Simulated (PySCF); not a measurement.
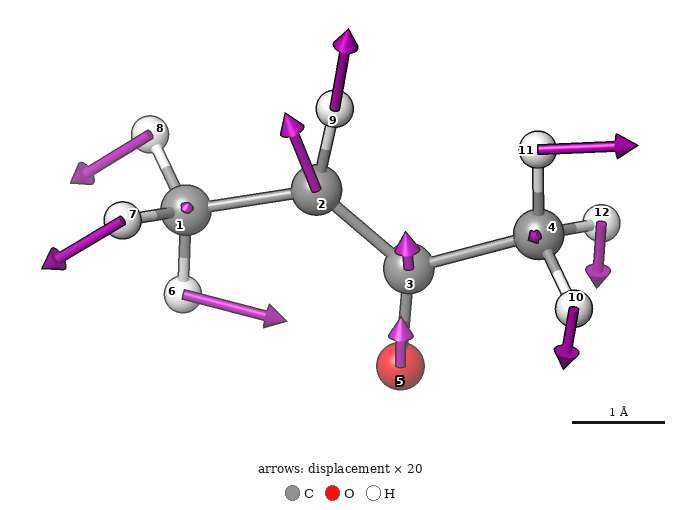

A relaxation of C4H7O (charge −1). The starting structure is drawn; purple arrows show the displacements, magnified 20 times. The two geometries are superimposed by the best rigid fit.

A ball-and-stick model, seen at a tilt.

The start comes from GFN2-xTB.

Method: PySCF 2.14.0, density-fitted response routines, PBE0-D3(BJ)/def2-SVP geometry optimisation, gas phase. 

Q: What did the optimiser do to the structure, and how much energy did it gain?

A: The largest moves after the best rigid fit, 0.059 Å, are those of H6 and H8. Largest moves by element: H 0.059 Å, C 0.051 Å, O 0.030 Å. Among the contacts that change: C2–C3 1.361 → 1.389 Å, C1–H6 1.089 → 1.104 Å, C3–C4 1.551 → 1.537 Å, C4–H10 1.092 → 1.105 Å. Bond angles that change, for instance: C1–C2–H9 116.7° → 119.8°, C3–C4–H11 112.0° → 114.3°, C1–C2–C3 122.5° → 120.4°. After 4 geometry steps the energy has fallen by 1.31 kcal/mol. The largest force component goes from 1.1 to 0.0088 eV/Å. The run took roughly 15 core-seconds on a shared host.

Limits of the set-up: the basis has no diffuse functions, which an anion needs.
